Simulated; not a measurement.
# MoS2/MoS2 (multilayer of trigonal-prismatic sheets): the gap up the ladder of methods, part 2 of 2

Wanted: a ladder of band gaps for MoS2/MoS2 (multilayer of trigonal-prismatic sheets), from density functionals to G0W0.

Density functionals, hybrids and G0W0, plane waves, PAW. Known limits of the many-body steps: finite bands, screening cutoff and k mesh; no spin-orbit coupling in G0W0; screening cutoff under 40 eV in some runs.

So far. Step 3 (PBE+SOC on the 9×9×1 mesh): Over mesh and listed points the gap is 1.207 eV, from k = Γ to k = (0.167, 0.167, 0.000). The least direct gap found is 1.700 eV, at k = (0.333, 0.333, 0.000). On the 9×9×1 mesh alone the same run gives 1.279 eV, so that mesh misses an edge of PBE+SOC: 1.279 − 1.207 = +0.072 eV. PBE+SOC against PBE: 1.207 − 1.214 = −0.007 eV, with the same mesh, set of files (read in its fully relativistic form for the spin-orbit run) and cutoff, and both edges at the same k points.

## 5. G0W0@PBE, 9×9×1 mesh, 475 empty bands, screening to 70 eV

G0W0 replaces the xc potential by a self-energy built once from the orbitals of the start. Levels are corrected in the window of bands that the input names, at points of the mesh.

This step: G0W0 on PBE, plane waves, PAW.

input.yaml reads:

```yaml
crystal:
  lattice:
    - [3.1517644627, 0.0, 0.0]
    - [-1.5758822313, 2.7295080914, 0.0]
    - [0.0, 0.0, 41.6]
  atoms:
    - { symbol: Mo, position: [0.3333333333, 0.6666666667, 0.4271354801] }
    - { symbol: S, position: [0.6666666667, 0.3333333333, 0.4647836221] }
    - { symbol: S, position: [0.6666666667, 0.3333333333, 0.3894521398] }
    - { symbol: Mo, position: [0.6666666667, 0.3333333333, 0.5728645199] }
    - { symbol: S, position: [0.3333333333, 0.6666666667, 0.6105478602] }
    - { symbol: S, position: [0.3333333333, 0.6666666667, 0.5352163779] }
  periodic: [true, true, false]
kpoints:
  mp_grid: { grid: [9, 9, 1] }
hamiltonian:
  xc: pbe
scf:
  occupations: { method: fixed }
  convergence: { dr2_threshold: 1.0e-10 }
gw:
  n_empty_bands: 475
  ecut_chi: 70.0
  qp_bands: [v2, c2]
  qp_kpoints: band_edges
  screening: { model: contour_deformation }
```

The run is started by

```
> dft run input.yaml --threads 3 --pin off --max-ram 92160MiB --backend cuda --events-out ev --progress --plain --runs-dir out --devices 1 --max-vram 13GiB  # rebuilt from the run's record
```

Numbers of over 12 decimals in the logs are rounded to 6 here.

What it wrote:

```text
GPUs: using 1 of 1 available (devices: 1).
[...]
GPU FFT provider: cuFFT
GPU libraries: cuBLAS 13.8.2, cuFFT 12.4.0, cuSOLVER 12.3.4
Crystal: 6 atoms, lattice volume = 357.875 Å³
Basis set: ecut = 420 eV, 6919 PW (Γ)
Bands: 32, of which v1, the nominal top of the filled ones, is band 26 counted from 1 (25 counted from 0)
Symmetry: 12 space group operations
[...]
k-points: 12 of 81
[...]
1    28     -3.2843   -13.7315    -4.0373   -18.4998  0.7328    -2.5391    -2.5533  root
[...]
11    25     -5.9816   -19.1120     0.5522   -18.6917  0.7308    -5.8500    -5.8497  root
    11    26     -5.8821   -19.3397     0.5164   -18.9793  0.7308    -5.7265    -5.7261  root
    11    27     -4.1392   -16.2177    -3.6063   -20.5855  0.7276    -3.3646    -3.3777  root
    11    28     -4.1392   -16.2177    -3.6063   -20.5855  0.7276    -3.3646    -3.3777  root
[key lines of the parts left out:]
SCF converged after 12 iterations
Free energy (F): -13525.547987 eV
Fermi energy:    -5.426601 eV
```

Elapsed: 2 min, on 1 × NVIDIA H100 80GB HBM3 (shared by 6 runs) with 3 threads of AMD EPYC 7R13 (Zen 3), shared host; peak memory 2.5 GiB; 3.6 min of CPU time.

Numbers from this step:

```
bands summed                                    : 501
plane waves in the screening matrix             : 465
G0W0 gap over the corrected points              : 1.836 eV
k of the valence top                            : 0, 0, 0
k of the conduction bottom                      : 0.1111, 0.2222, 0
starting gap on the mesh                        : 1.285 eV
Z at the valence top                            : 0.7333
Z at the conduction bottom                      : 0.7367
least direct G0W0 gap over the corrected points : 2.348 eV
```

Over 11 of 12 irreducible mesh points the G0W0 gap is 1.836 eV, from k = Γ to k = (0.111, 0.222, 0.000). The PBE gap of this run on the mesh is 1.285 eV. The two states that bound the G0W0 gap lie that far apart at the start, so the correction of the gap is 1.836 − 1.285 = +0.551 eV.

## 6. Gap and time by level

Each gap is the least one over the points named; times are wall times on shared hosts, not benchmarks. A G0W0 time includes the run's own self-consistent start. Runs with listed points see these and the mesh alone, so an edge that moves elsewhere is missed. Rows marked * are further runs, not shown as steps, whose inputs differ from the G0W0 step on the same start in the columns given; solver thresholds can differ too.

| level | mesh | files, cutoff | bands summed, screening | points | gap (eV) | valence top | conduction bottom | least direct gap (eV) | time |
| --- | --- | --- | --- | --- | --- | --- | --- | --- | --- |
| PBE | 9×9×1 | soft_2 PAW, 420 eV | - | mesh and path | 1.214 | Γ | (0.167, 0.167, 0.000) | 1.743 | 10 s |
| PBE+SOC | 9×9×1 | soft_2 PAW, 420 eV | - | mesh and listed points | 1.207 | Γ | (0.167, 0.167, 0.000) | 1.700 | 9.3 s |
| HSE06 | 9×9×1 | soft_2 PAW, 420 eV | - | mesh and listed points | 1.786 | Γ | (0.333, 0.333, 0.000) | 2.213 | 27 s |
| G0W0@PBE* | 9×9×1 | soft_2 PAW, 420 eV | 216, 38 eV | 11 of 12 irreducible mesh points | 1.793 | Γ | (0.111, 0.222, 0.000) | 2.365 | 55 s |
| G0W0@PBE | 9×9×1 | soft_2 PAW, 420 eV | 501, 70 eV | 11 of 12 irreducible mesh points | 1.836 | Γ | (0.111, 0.222, 0.000) | 2.348 | 2 min |

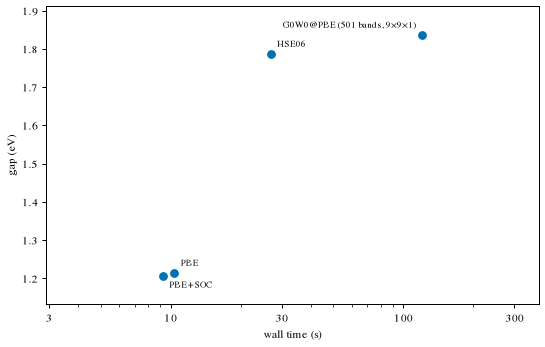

Gap against wall time for the runs shown as steps.

## 7. Summary of results

```yaml
pbe_over_mesh_and_path: 1.214 eV
pbe_soc_over_mesh_and_listed_points: 1.207 eV
hse06_over_mesh_and_listed_points: 1.786 eV
g0w0_pbe_501_bands_9x9x1_over_11_of_12_irreducible_mesh_points: 1.836 eV
known_limits: finite bands, screening cutoff and k mesh; no spin-orbit coupling in G0W0; screening cutoff under 40 eV in some runs
```

**Reading.** The rows run from 1.207 eV (PBE+SOC) to 1.836 eV (G0W0@PBE (501 bands, 9×9×1)). They differ in bands and screening cutoff of G0W0 and the points over which the gap was sought as well as in level, so only pairs that share these are like for like. PBE+SOC against PBE: 1.207 − 1.214 = −0.007 eV, with the same mesh, set of files (read in its fully relativistic form for the spin-orbit run) and cutoff, and both edges at the same k points. The spin-orbit run sees mesh and listed points alone, so its gap is an upper bound: the coupling can move an edge off these points, and the change over the zone, its sign included where it is small, is not known. G0W0@PBE (501 bands, 9×9×1) moves the gap of its own start on the mesh by 1.836 − 1.285 = +0.551 eV, between the same two levels. Over mesh and path, PBE puts the conduction bottom at k = (0.167, 0.167, 0.000), where no G0W0 correction was computed. The G0W0 gap over the whole zone is therefore not known from this run; at its settings it can only be equal to or under the 1.836 eV found, and no correction is carried over from another point. For the start itself the gap is 1.214 eV over mesh and path and 1.285 eV on the mesh of the G0W0 run. What spin-orbit coupling does to the G0W0 levels was not computed, so no sum with the G0W0 gap is formed. For G0W0@PBE: from 216 bands and 38 eV to 501 bands and 70 eV the gap moves by 1.836 − 1.793 = +0.043 eV; bands and screening cutoff rise together, so their parts are not told apart. Two runs can't test a law of convergence, so the limit is not known. The G0W0 runs are scalar-relativistic. No pair of G0W0 runs that differ in the mesh alone is shown (9×9×1 is a supercell whose nearest images lie 28 Å apart), so the error from the mesh is not known here. G0W0 is shown with one set of atomic data (soft_2 PAW), so the error from the files is not known here. A screening cutoff under 40 eV is crude: G0W0@PBE with 216 bands at 38 eV.

[Paths, hosts, dates, memory and timing lines, banners, echoed tables and standing remarks are left out of the program output.]

[Logs are printed without paths, hosts, clocks, repeated set-up lines and the standing remarks that a program may print on its own settings, such as how far it seeks lower states.]

[Runs of the session that timed out or met a known fault of the program may be left out.]

[Cells called generated may have been cut or substituted from an entry of the Crystallography Open Database or the Materials Project.]

[Hosts, paths, dates, database ids (printed as entryN), source tags and the programs' standing remarks are cut or masked in the printed files.]
